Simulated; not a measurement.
## GaHClOF: frequency calculation

System: GaHClOF.
Method: HF/STO-3G, RHF.

The geometry was optimised with HF/STO-3G. Figures and captions count atoms from 1; the log counts them from 0 in places.

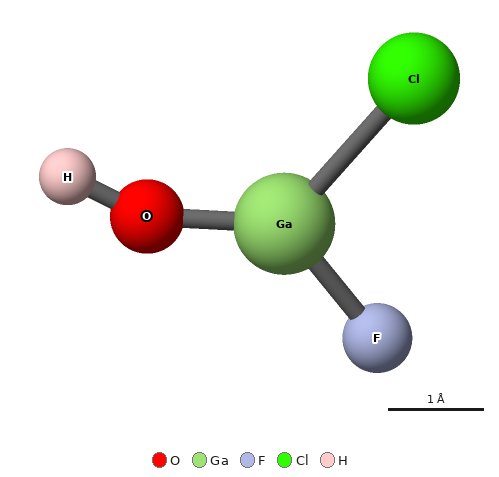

Fig. 1: The structure (ball-and-stick view, seen at a tilt). Sticks mark near contacts.

Input:
```yaml
crystal:
  periodic: [false, false, false]
  atoms:
    - {symbol: O, position_ang: [-0.298146, -0.972980, 0.595414]}
    - {symbol: Ga, position_ang: [-0.003066, 0.099942, -0.325668]}
    - {symbol: F, position_ang: [-0.286211, 0.198436, -1.937574]}
    - {symbol: Cl, position_ang: [0.949355, 1.992774, 0.174100]}
    - {symbol: H, position_ang: [-0.312132, -1.391672, 1.452230]}
basis:
  gaussian:
    orbitals: STO-3G
hamiltonian:
  xc: hf
phonons:
  temperatures: {t_min: 298.15, t_max: 298.15, t_step: 1}
```

Run on 1 thread of Intel Xeon (Granite Rapids), 16 GiB of memory available, shared host.

Run as:
```bash
dft run input.yaml --threads 1 --pin off --max-ram 3480MiB --events-out events.jsonl --progress --plain --runs-dir runs
```

What the program printed:
```
Functional definition: HF
  name "HF"
  exchange = exact_x
  correlation = 0
466 factors; integrals over basis functions are off by at most 1.7e-5 eV
mean field evaluation 1: about -68788.9361 eV, gradient 2.7e1 eV
mean field evaluation 2: about -68789.0117 eV, gradient 2.7e1 eV
mean field evaluation 4: about -68791.9163 eV, gradient 1.5e0 eV
mean field evaluation 8: about -68791.9338 eV, gradient 8.6e-4 eV
mean field -68791.93384085 eV, -2528.0569398037 hartree, gradient 1.2e-5 eV, S^2 0.000000; 0 other end points of the search recorded, 0 dependent functions left out
the calculation of the forces begins
reference -68791.93384085 eV, -2528.0569398037 hartree; 33, 33 occupied and 5, 5 virtual orbitals, 466 factors
these checks for a lower state are left out or cut short: stability, starts, cluster_reference, orbital_swaps, neighbouring_geometries, increment
466 factors; integrals over basis functions are off by at most 1.7e-5 eV
mean field evaluation 16: about -68791.9338 eV, gradient 2.4e-4 eV
mean field -68791.93382886 eV, -2528.0569393632 hartree, gradient 2.6e-6 eV, S^2 0.000000; 0 other end points of the search recorded, 0 dependent functions left out
[... from here on the field's lines of each further geometry are left out, up to the last ...]
the calculation of the forces begins
reference -68791.93366069 eV, -2528.0569331830 hartree; 33, 33 occupied and 5, 5 virtual orbitals, 466 factors
these checks for a lower state are left out or cut short: stability, starts, cluster_reference, orbital_swaps, neighbouring_geometries, increment
466 factors; integrals over basis functions are off by at most 1.7e-5 eV
mean field -68791.93365781 eV, -2528.0569330773 hartree, gradient 2.6e-6 eV, S^2 0.000000; 0 other end points of the search recorded, 0 dependent functions left out
the calculation of the forces begins
reference -68791.93365781 eV, -2528.0569330773 hartree; 33, 33 occupied and 5, 5 virtual orbitals, 466 factors
Total energy: -68791.93384085 eV, -2528.0569398037 hartree
Atom 0 at    -0.298146    -0.972980     0.595414 Å, force     0.000332     0.000983    -0.001237 eV/Å
Atom 1 at    -0.003066     0.099942    -0.325668 Å, force    -0.000079    -0.000985     0.000175 eV/Å
Atom 2 at    -0.286211     0.198436    -1.937574 Å, force     0.000069     0.000133     0.000924 eV/Å
Atom 3 at     0.949355     1.992774     0.174100 Å, force    -0.000192    -0.000182    -0.000155 eV/Å
Atom 4 at    -0.312132    -1.391672     1.452230 Å, force    -0.000131     0.000051     0.000292 eV/Å
Dipole moment:    -0.293130    -0.805878     0.340253 e Å
Vibrations: 92.57 177.81 213.56 363.41 398.17 605.90 630.00 1199.40 4577.25 cm⁻¹, zero-point energy 0.511936 eV
```

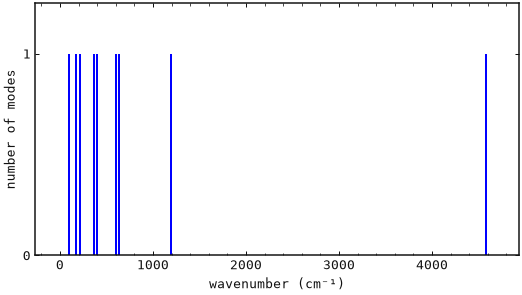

Fig. 2: Harmonic vibrational wavenumbers from the force constants; neighbouring modes closer than 20 cm⁻¹ are counted in one stick. 9 modes from 93 to 4577 cm⁻¹, none imaginary.

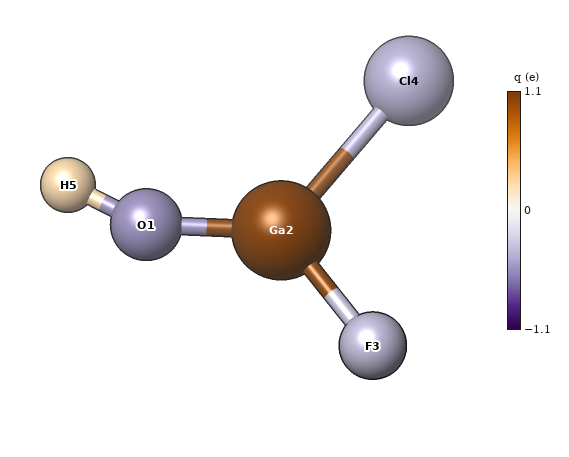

Fig. 3: Mulliken charges, as the colour of each atom (ball-and-stick view, seen at a tilt; atoms are numbered from 1 in the order of the input; Mulliken charges depend strongly on the basis). By element: O −0.56, Ga +1.07, F −0.32, Cl −0.45 and H +0.26 e.

Results in brief:

```tsv
quantity	value
outcome	converged
total energy	−2528.056940 hartree
basis functions	38
largest force	0.002 eV/Å
zero-point energy	0.018813 hartree
dipole moment	4.43 D
wavenumbers, lowest and highest	93 and 4577 cm⁻¹
wall time	10 s
peak memory	0.11 GiB
```
